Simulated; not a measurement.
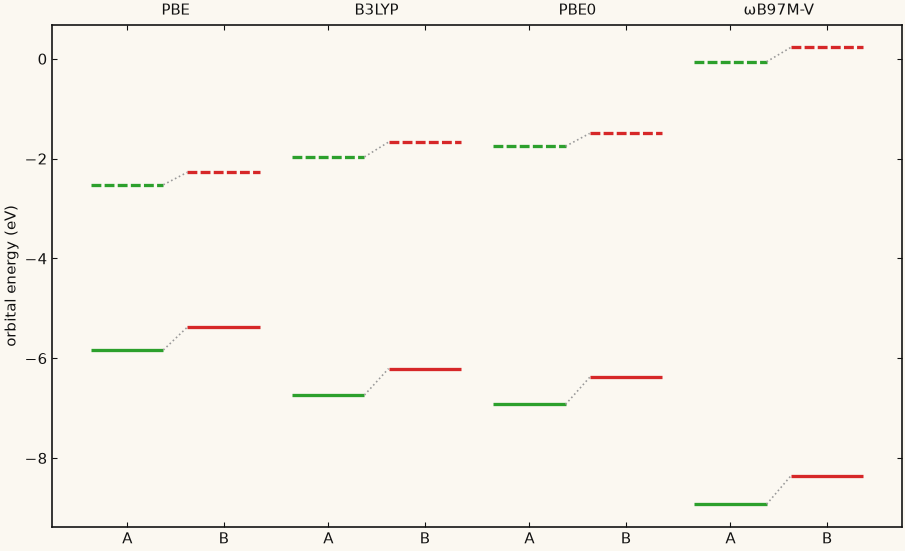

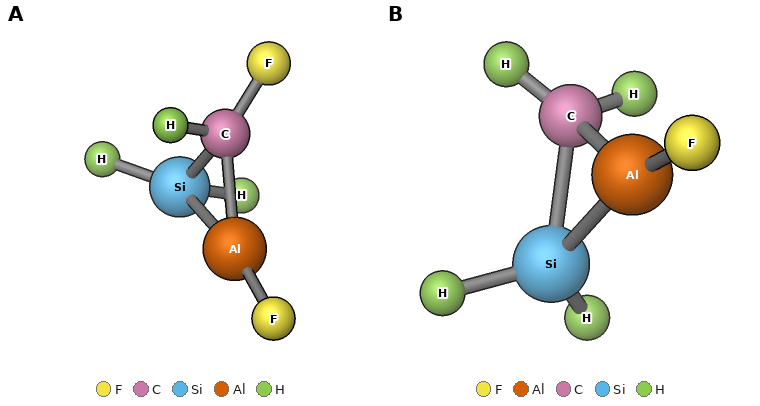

One change: A, CH₃AlF₂Si (SMILES F[C@H]1[SiH2][Al]1[F]), becomes B, CH₄AlFSi (SMILES [F][Al]1[CH2][SiH2]1). F on C is replaced by H. HOMO (solid) and LUMO (dashed) computed in def2-TZVPP at PBE0-D4/def2-TZVP geometries, both minima by their frequencies, gas phase. Empty levels above zero depend strongly on the basis.

**What does the change do to HOMO and LUMO?**

PBE: the HOMO rises by 0.46 eV, the LUMO rises by 0.25 eV, and the separation goes from 3.31 to 3.10 eV. B3LYP: the HOMO rises by 0.53 eV, the LUMO rises by 0.30 eV, and the separation goes from 4.77 to 4.54 eV. PBE0: the HOMO rises by 0.54 eV, the LUMO rises by 0.26 eV, and the separation goes from 5.17 to 4.89 eV. ωB97M-V: the HOMO rises by 0.57 eV, the LUMO rises by 0.29 eV, and the separation goes from 8.87 to 8.59 eV.

**Do the functionals agree on the effect?**

They agree on the direction for both levels; the HOMO shift lies between 0.46 and 0.57 eV and the LUMO shift between 0.25 and 0.30 eV, while the separations themselves differ by up to 5.6 eV between functionals.
